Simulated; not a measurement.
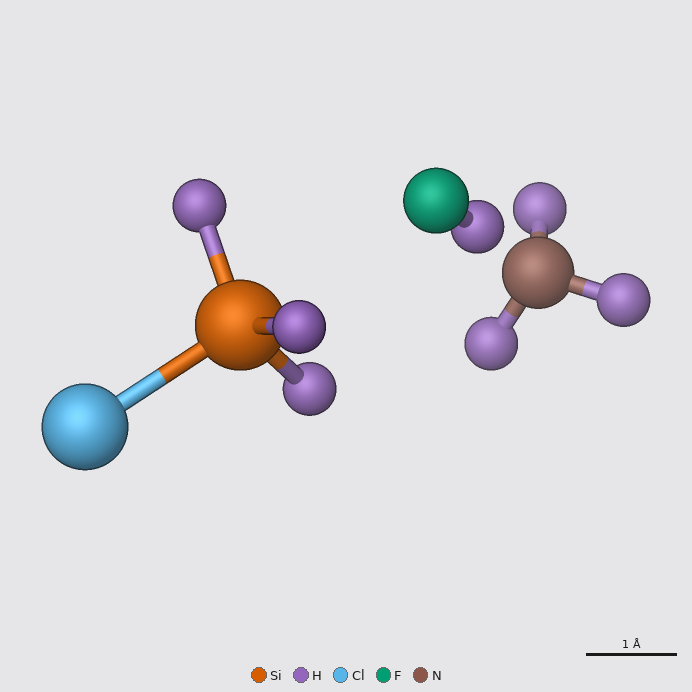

The picture comes from a calculation with the program.

Every bond is drawn as one stick, whatever its order.

Q: What is the molecular formula?

A: ClFH7NSi, 11 atoms: 1 chlorine, 1 fluorine, 7 hydrogen, 1 nitrogen and 1 silicon. Judged by distances it falls into 3 fragments: ClH3Si, HF, NH3.

Q: How many bonds of each kind are drawn?

A: 3 Si–H, 3 N–H, 1 Cl–Si, 1 F–H. Sticks follow a distance rule.

Q: What is the point group of this geometry?

A: C1.

The PBE0-D4/def2-TZVP run behind this (11 atoms in its input) needed 84 s of wall time on 4 threads of Arm Neoverse V2. The host was shared, so the time is rough. The program was a development build.
